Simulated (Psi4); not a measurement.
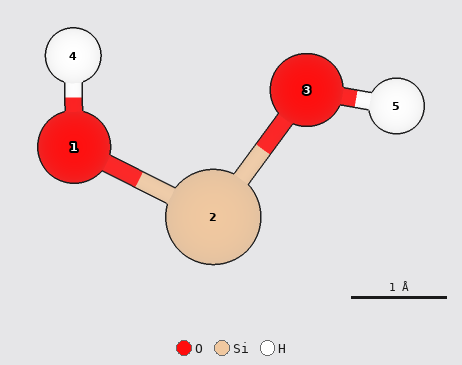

The structure (ball-and-stick view, seen on its broad side; atoms are numbered from 1 in the order of the input). Bond lengths as drawn: H–O 0.96 Å and O–Si 1.64 to 1.66 Å.

# Energy and gradient calculation of SiH$_{2}$O$_{2}$

The run: energy and gradient calculation of SiH$_{2}$O$_{2}$. Method and program: B3LYP/6-31+G*, RKS (Psi4 1.11).

The geometry comes from this level: PBE0-D4/def2-TZVP.

### Input file (job.py)
```python
import psi4

psi4.set_memory('1600 MB')
psi4.set_num_threads(1)
psi4.core.set_output_file('run.log', False)

m = psi4.geometry("""
O     -1.443200    -0.105600    -0.275000
Si    -0.212000    -0.791300     0.567700
O      1.036000     0.187500     0.068600
H     -1.231900     0.648900    -0.836100
H      1.901100    -0.013100     0.433400
symmetry c1
no_reorient
no_com
""")

options = {'basis': '6-31+G*', 'puream': True, 'e_convergence': 1e-09, 'd_convergence': 1e-08, 'scf_type': 'pk', 'dft_radial_points': 99, 'dft_spherical_points': 590}
psi4.set_options(options)

e = psi4.gradient('b3lyp')
print('gradient / Eh bohr^-1')
print(e.np.round(6))
```

Launched with:
```bash
python job.py
```

### Output
```
gradient() will perform analytic gradient computation.

   => Loading Basis Set <=

    Name: 6-31+G*
    Role: ORBITAL
    Keyword: BASIS

         ---------------------------------------------------------
                                   SCF
                              RKS Reference
                        1 Threads,   1525 MiB Core
         ---------------------------------------------------------

  ==> Geometry <==

    Molecular point group: c1
    Full point group: C1

    Geometry (in Angstrom), charge = 0, multiplicity = 1:

       Center              X                  Y                   Z               Mass
    ------------   -----------------  -----------------  -----------------  -----------------
         O           -1.443200000000    -0.105600000000    -0.275000000000    15.994914619570
         SI          -0.212000000000    -0.791300000000     0.567700000000    27.976926534650
         O            1.036000000000     0.187500000000     0.068600000000    15.994914619570
         H           -1.231900000000     0.648900000000    -0.836100000000     1.007825032230
         H            1.901100000000    -0.013100000000     0.433400000000     1.007825032230

  Running in c1 symmetry.

  Rotational constants: A =      0.61339  B =      0.28419  C =      0.19426 [cm^-1]
  Rotational constants: A =  18389.08216  B =   8519.66727  C =   5823.84915 [MHz]
  Nuclear repulsion =  103.646253627355790

  Charge       = 0
  Multiplicity = 1
  Electrons    = 32
  Nalpha       = 16
  Nbeta        = 16

  ==> Algorithm <==

  SCF Algorithm Type is PK.
  DIIS enabled.
  MOM disabled.
  Fractional occupation disabled.
  Guess Type is SAD.
  Energy threshold   = 1.00e-09
  Density threshold  = 1.00e-08
  Integral threshold = 1.00e-12

  ==> Primary Basis <==

  Basis Set: 6-31+G*
    Blend: 6-31+G*
    Number of shells: 30
    Number of basis functions: 62
    Number of Cartesian functions: 65
    Spherical Harmonics?: true
    Max angular momentum: 2

  ==> DFT Potential <==

   => LibXC <=

    Version 7.1.2

   => Composite Functional: B3LYP <=

    B3LYP Hyb-GGA Exchange-Correlation Functional

    Deriv               =              1
    GGA                 =           TRUE
    Meta                =          FALSE

    Exchange Hybrid     =           TRUE
    MP2 Hybrid          =          FALSE

   => Exchange Functionals <=

    0.0800   Slater exchange
    0.7200         Becke 88

   => Exact (HF) Exchange <=

    0.2000               HF

   => Correlation Functionals <=

    0.1900   Vosko, Wilk & Nusair (VWN5_RPA)
    0.8100   Lee, Yang & Parr

   => LibXC Density Thresholds  <==

    XC_HYB_GGA_XC_B3LYP:  1.00E-15

   => Molecular Quadrature <=

    Radial Scheme          =       TREUTLER
    Pruning Scheme         =           NONE
    Nuclear Scheme         =       TREUTLER

    Blocking Scheme        =         OCTREE
    BS radius alpha        =              1
    Pruning alpha          =              1
    Radial Points          =             99
    Spherical Points       =            590
    Total Points           =         283133
    Total Blocks           =           2124
    Max Points             =            256
    Max Functions          =             62
    Weights Tolerance      =       1.00E-15

  ==> Integral Setup <==

  Using in-core PK algorithm.
   Calculation information:
      Number of atoms:                   5
      Number of AO shells:              30
      Number of primitives:             71
      Number of atomic orbitals:        65
      Number of basis functions:        62

      Integral cutoff                 1.00e-12
      Number of threads:                 1

  Performing in-core PK
  Using 3816162 doubles for integral storage.
  We computed 106362 shell quartets total.
  Whereas there are 108345 unique shell quartets.

  ==> DiskJK: Disk-Based J/K Matrices <==

    J tasked:                  Yes
    K tasked:                  Yes
    wK tasked:                  No
    Memory [MiB]:              681
    Schwarz Cutoff:          1E-12

  Cached 100.0% of DFT collocation blocks in 0.452 [GiB].

  Minimum eigenvalue in the overlap matrix is 1.6593171659E-03.
  Reciprocal condition number of the overlap matrix is 2.7457847701E-04.
    Using symmetric orthogonalization.

  ==> Pre-Iterations <==

  SCF Guess: Superposition of Atomic Densities via on-the-fly atomic UHF (no occupation information).

   -------------------------
    Irrep   Nso     Nmo
   -------------------------
     A         62      62
   -------------------------
    Total      62      62
   -------------------------

  ==> Iterations <==

                        Total Energy        Delta E     RMS |[F,P]|

   @RKS iter SAD:  -440.63323663736276   -4.40633e+02   0.00000e+00
   @RKS iter   1:  -440.83474439210221   -2.01508e-01   1.56860e-02 ADIIS/DIIS
   @RKS iter   2:  -439.77320443999344    1.06154e+00   2.95529e-02 ADIIS/DIIS
   @RKS iter   3:  -441.19780894019948   -1.42460e+00   1.60262e-03 ADIIS/DIIS
   @RKS iter   4:  -441.20182046055737   -4.01152e-03   5.00081e-04 ADIIS/DIIS
   @RKS iter   5:  -441.20236267436661   -5.42214e-04   1.27953e-04 ADIIS/DIIS
   @RKS iter   6:  -441.20238095828188   -1.82839e-05   7.35382e-05 DIIS
   @RKS iter   7:  -441.20238899790564   -8.03962e-06   8.84812e-06 DIIS
   @RKS iter   8:  -441.20238911782224   -1.19917e-07   7.28201e-07 DIIS
   @RKS iter   9:  -441.20238911878636   -9.64121e-10   8.17733e-08 DIIS
   @RKS iter  10:  -441.20238911880119   -1.48361e-11   1.74947e-08 DIIS
   @RKS iter  11:  -441.20238911880182   -6.25278e-13   3.63356e-09 DIIS
  Energy and wave function converged.

  ==> Post-Iterations <==

   Electrons on quadrature grid:
      Ntotal   =   32.0000004181 ; deviation = 4.181e-07

    Orbital Energies [Eh]
    ---------------------

    Doubly Occupied:

       1A    -66.164946     2A    -19.171487     3A    -19.163900
       4A     -5.315384     5A     -3.675572     6A     -3.673791
       7A     -3.669781     8A     -1.038220     9A     -1.011238
      10A     -0.580437    11A     -0.538164    12A     -0.415181
      13A     -0.384627    14A     -0.376944    15A     -0.343225
      16A     -0.259452

    Virtual:

      17A     -0.054390    18A     -0.013043    19A     -0.000986
      20A      0.034096    21A      0.053467    22A      0.084565
      23A      0.097576    24A      0.128173    25A      0.140780
      26A      0.174103    27A      0.175399    28A      0.182666
      29A      0.195595    30A      0.234150    31A      0.260251
      32A      0.303862    33A      0.329130    34A      0.359946
      35A      0.383981    36A      0.418924    37A      0.438741
      38A      0.615137    39A      0.626029    40A      0.636701
      41A      0.834992    42A      0.963912    43A      1.029338
      44A      1.045712    45A      1.140054    46A      1.145343
      47A      1.168145    48A      1.184131    49A      1.264759
      50A      1.305220    51A      1.639593    52A      1.658689
      53A      1.711757    54A      1.724831    55A      1.795561
      56A      1.892122    57A      1.921266    58A      1.947351
      59A      2.399226    60A      2.461189    61A      2.589418
      62A      2.704698

    Final Occupation by Irrep:
              A
    DOCC [    16 ]
    NA   [    16 ]
    NB   [    16 ]

  @RKS Final Energy:  -441.20238911880182

   => Energetics <=

    Nuclear Repulsion Energy =            103.6462536273557902
    One-Electron Energy =                -815.6930497152891348
    Two-Electron Energy =                 302.2274606771804315
    DFT Exchange-Correlation Energy =     -31.3830537080489016
    Empirical Dispersion Energy =           0.0000000000000000
    VV10 Nonlocal Energy =                  0.0000000000000000
    Total Energy =                       -441.2023891188018183

Computation Completed

Properties will be evaluated at   0.000000,   0.000000,   0.000000 [a0]

Properties computed using the SCF density matrix

 Multipole Moments:

 ------------------------------------------------------------------------------------
     Multipole            Electronic (a.u.)      Nuclear  (a.u.)        Total (a.u.)
 ------------------------------------------------------------------------------------

 L = 1.  Multiply by 2.5417464519 to convert [e a0] to [Debye]
 Dipole X            :         11.2446180          -10.5000742            0.7445438
 Dipole Y            :         18.6952145          -18.4951275            0.2000870
 Dipole Z            :        -11.1256873           11.1378568            0.0121695
 Magnitude           :                                                    0.7710566

 ------------------------------------------------------------------------------------

	total time  =          5 seconds =       0.08 minutes

         ------------------------------------------------------------
                                   SCF GRAD
         ------------------------------------------------------------

  ==> Geometry <==

    Molecular point group: c1
    Full point group: C1

    Geometry (in Angstrom), charge = 0, multiplicity = 1:

       Center              X                  Y                   Z               Mass
    ------------   -----------------  -----------------  -----------------  -----------------
         O           -1.443200000000    -0.105600000000    -0.275000000000    15.994914619570
         SI          -0.212000000000    -0.791300000000     0.567700000000    27.976926534650
         O            1.036000000000     0.187500000000     0.068600000000    15.994914619570
         H           -1.231900000000     0.648900000000    -0.836100000000     1.007825032230
         H            1.901100000000    -0.013100000000     0.433400000000     1.007825032230

  Nuclear repulsion =  103.646253627355790

  ==> Basis Set <==

  Basis Set: 6-31+G*
    Blend: 6-31+G*
    Number of shells: 30
    Number of basis functions: 62
    Number of Cartesian functions: 65
    Spherical Harmonics?: true
    Max angular momentum: 2

  ==> DirectJKGrad: Integral-Direct SCF Gradients <==

    Gradient:                    1
    J tasked:                  Yes
    K tasked:                  Yes
    wK tasked:                  No
    Integrals threads:           1
    Schwarz Cutoff:          1E-12

  ==> DFT Potential <==

   => LibXC <=

    Version 7.1.2

   => Composite Functional: B3LYP <=

    B3LYP Hyb-GGA Exchange-Correlation Functional

    Deriv               =              1
    GGA                 =           TRUE
    Meta                =          FALSE

    Exchange Hybrid     =           TRUE
    MP2 Hybrid          =          FALSE

   => Exchange Functionals <=

    0.0800   Slater exchange
    0.7200         Becke 88

   => Exact (HF) Exchange <=

    0.2000               HF

   => Correlation Functionals <=

    0.1900   Vosko, Wilk & Nusair (VWN5_RPA)
    0.8100   Lee, Yang & Parr

   => LibXC Density Thresholds  <==

    XC_HYB_GGA_XC_B3LYP:  1.00E-15

   => Molecular Quadrature <=

    Radial Scheme          =       TREUTLER
    Pruning Scheme         =           NONE
    Nuclear Scheme         =       TREUTLER

    Blocking Scheme        =         OCTREE
    BS radius alpha        =              1
    Pruning alpha          =              1
    Radial Points          =             99
    Spherical Points       =            590
    Total Points           =         283133
    Total Blocks           =           2124
    Max Points             =            256
    Max Functions          =             62
    Weights Tolerance      =       1.00E-15

  -Total Gradient:
     Atom            X                  Y                   Z
    ------   -----------------  -----------------  -----------------
       1        0.012610248687     0.000179228952     0.002817150248
       2        0.001481746649     0.017515730149    -0.013823976596
       3       -0.003651137953    -0.010013040379     0.007244346454
       4       -0.000796911706    -0.008089733787     0.006349636100
       5       -0.009683659127     0.000409603161    -0.002597873591

	total time  =          1 seconds =       0.02 minutes
```

### Standard output
```
gradient / Eh bohr^-1
[[ 0.01261   0.000179  0.002817]
 [ 0.001482  0.017516 -0.013824]
 [-0.003651 -0.010013  0.007244]
 [-0.000797 -0.00809   0.00635 ]
 [-0.009684  0.00041  -0.002598]]
```

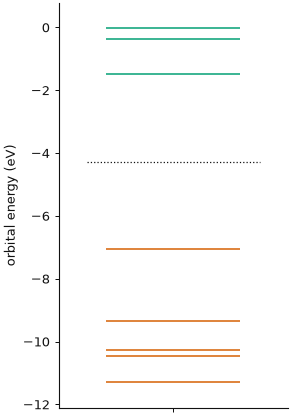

Orbital energies near the frontier; the dotted line parts filled from empty levels, and levels within 0.02 eV of each other stand side by side. Highest filled −7.06 eV, lowest empty −1.48 eV, 5.58 eV apart.

### Summary

```json
{"quantity": "outcome", "value": "converged"}
{"quantity": "total energy", "value": "−441.202389 hartree"}
{"quantity": "basis functions", "value": "62"}
{"quantity": "largest force", "value": "1.150 eV/Å"}
{"quantity": "HOMO", "value": "−7.06 eV"}
{"quantity": "LUMO", "value": "−1.48 eV"}
{"quantity": "dipole moment", "value": "1.96 D"}
{"quantity": "hardware", "value": "1 thread of Intel Xeon (Granite Rapids), 12 GiB of memory available, shared host"}
{"quantity": "wall time", "value": "6.9 s"}
{"quantity": "peak memory", "value": "0.71 GiB"}
```
